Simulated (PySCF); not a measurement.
# GaH3···C3H2F6O (SMILES [GaH3].OC(C(F)(F)F)C(F)(F)F): what the fields show

Input

```
{"job": {"kind": "inter", "xc": "PBE0", "basis": "def2-SVP", "disp": "d3bj", "pairs": false}, "charge": 0, "multiplicity": 1, "parts": [{"atoms": "0-3", "charge": 0, "multiplicity": 1}, {"atoms": "4-15", "charge": 0, "multiplicity": 1}]}
Ga    -0.916164    -0.040802    -0.055219
H      0.279124    -0.577268     0.768143
H     -1.035264    -0.513771    -1.527052
H     -1.350780     1.438524     0.237001
O     -3.311815    -0.386478    -0.163607
C     -3.706531    -0.949621     1.039584
C     -3.074194    -2.353396     1.045359
F     -1.804060    -2.297069     0.625643
F     -3.076617    -2.900689     2.256138
F     -3.730566    -3.168305     0.230167
C     -3.166537    -0.126455     2.227213
F     -3.728597    -0.475941     3.377933
F     -1.842114    -0.256192     2.352827
F     -3.425851     1.164917     2.020419
H     -3.696726     0.491426    -0.321704
H     -4.800226    -1.051019     1.141123
```

Command:

```sh
OMP_NUM_THREADS=1 python cluster_run.py task.json out
```

Geometry: GFN2-xTB.

Method: PySCF, PBE0-D3(BJ)/def2-SVP, SCF density, gas phase.

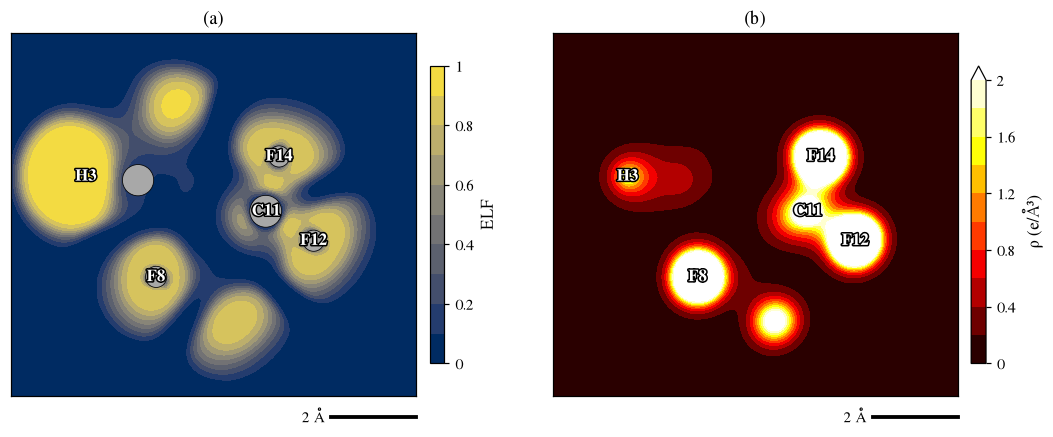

Figure 1. (a) ELF; (b) total electron density on the plane of atoms F12, C11 and F14. Grey discs cover the atomic cores in the ELF map.

### Read the bonding off the picture.

- The section cuts through H, F and C sites.
- C–F (1.33 Å): ρ at the midpoint is about 2.5 e/Å³; the ELF peaks at about 0.85 between the atoms (a shared but strongly polarised pair).
- The ELF also peaks beside F9, F8, F12 and F14, away from the bonds: lone-pair regions.

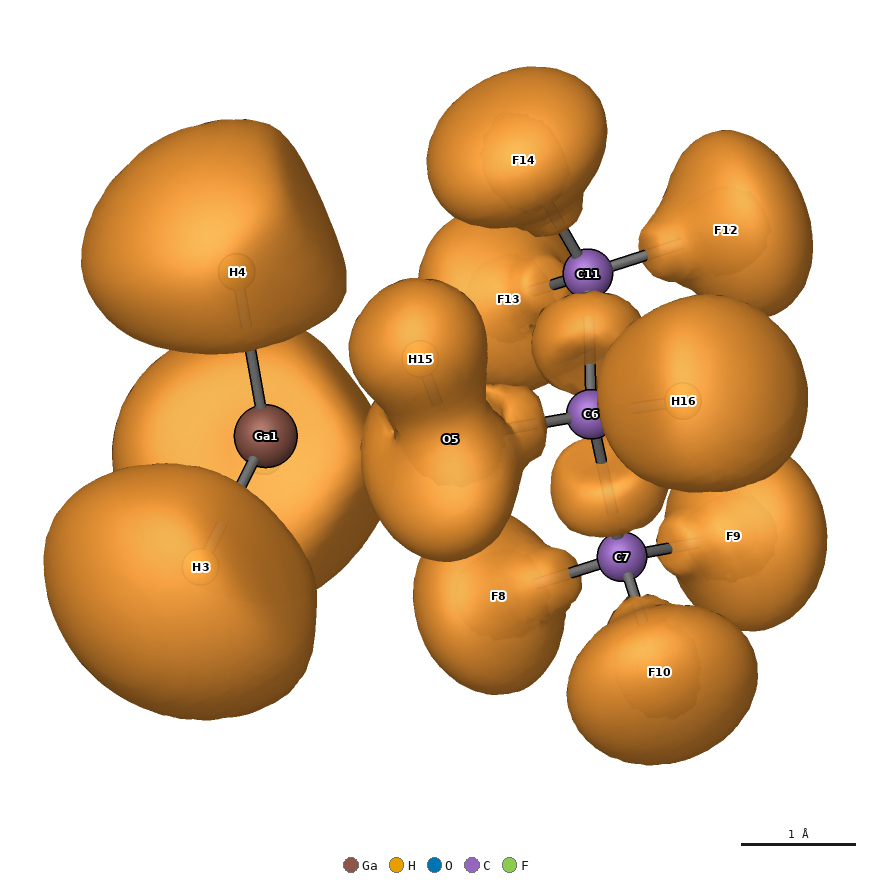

Figure 2. Isosurface of the electron localisation function at 0.75 (orange), seen across its widest extent. Only the valence region is drawn (cores and ρ < 0.01 e/Å³ removed).

### Describe the localisation domains.

The surface consists of two regions between bonded C–C atoms (shared pairs), four regions around hydrogen nuclei, six regions on F in which the atom's valence shell and bonds are merged and one joined region spread over several atoms (H, O), in which their bonds and any lone pairs are merged.


Ga1···O5 (2.42 Å): the ELF peaks at about 0.90 in the valence shell of O, 0.6 Å from its nucleus, and is about 0.10 at the midpoint.

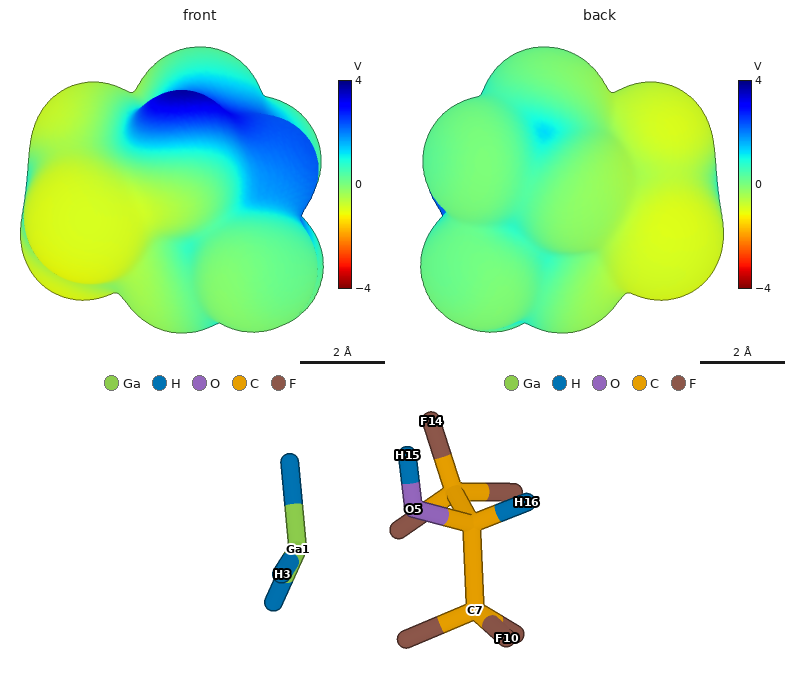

Figure 3. The electrostatic potential painted on the density surface at 0.002 e/bohr³, seen from the front and from behind; the colour scale runs from red (negative) to blue (positive). The bare structure is drawn below in the same view.

### Which sites attract a positive test charge, and which a negative one?

A positive charge is drawn to the negative regions and a negative charge to the positive ones. The most negative region (about −1.1 V, or −25 kcal/mol for a unit charge) lies over H3, the most positive (about +3.5 V, or +81 kcal/mol for a unit charge) over H15.

The PySCF run behind this (16 atoms in its input) took 2.1 min on one thread of Arm Neoverse N1, with a peak memory of 0.69 GiB. The host was shared with other jobs, which can slow a run.
